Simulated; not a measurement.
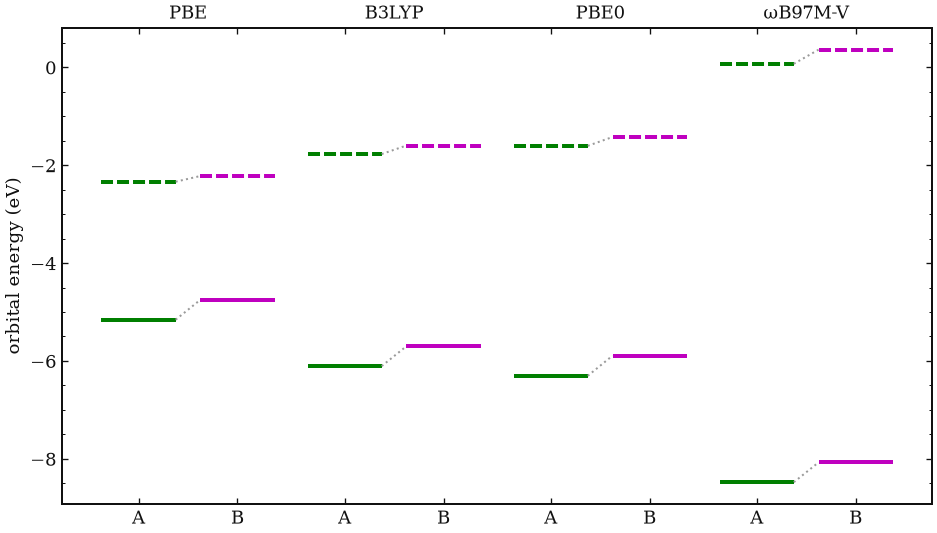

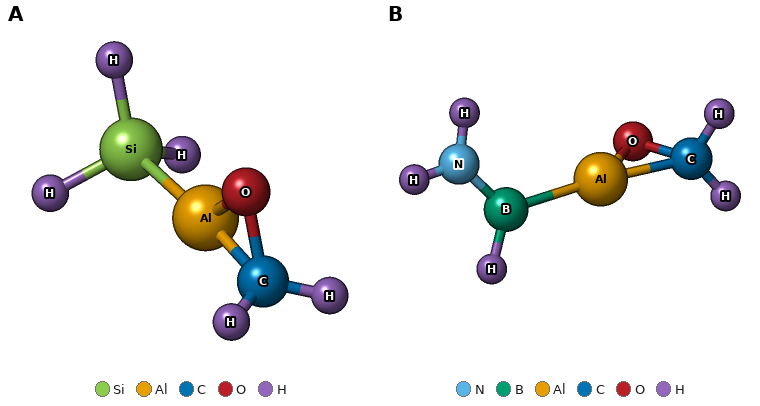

One change: A, CH₅AlOSi (SMILES [SiH3][Al]1[CH2][O]1), becomes B, CH₅AlBNO (SMILES N[BH][Al]1[CH2][O]1). SiH₃ on Al is replaced by BNH₃ (bound through B). HOMO (solid) and LUMO (dashed) computed in def2-TZVPP at PBE0-D4/def2-TZVP geometries, both minima by their frequencies, gas phase. Empty levels above zero depend strongly on the basis.

Question: What does the change do to HOMO and LUMO?

Answer: PBE: the HOMO rises by 0.41 eV, the LUMO rises by 0.12 eV, and the separation goes from 2.82 to 2.53 eV. B3LYP: the HOMO rises by 0.41 eV, the LUMO rises by 0.17 eV, and the separation goes from 4.33 to 4.10 eV. PBE0: the HOMO rises by 0.41 eV, the LUMO rises by 0.18 eV, and the separation goes from 4.70 to 4.47 eV. ωB97M-V: the HOMO rises by 0.40 eV, the LUMO rises by 0.29 eV, and the separation goes from 8.55 to 8.44 eV.

Question: Do the functionals agree on the effect?

Answer: They agree on the direction for both levels; the HOMO shift lies between 0.40 and 0.41 eV and the LUMO shift between 0.12 and 0.29 eV, while the separations themselves differ by up to 5.9 eV between functionals.

Caveats: one conformer of each flexible molecule.
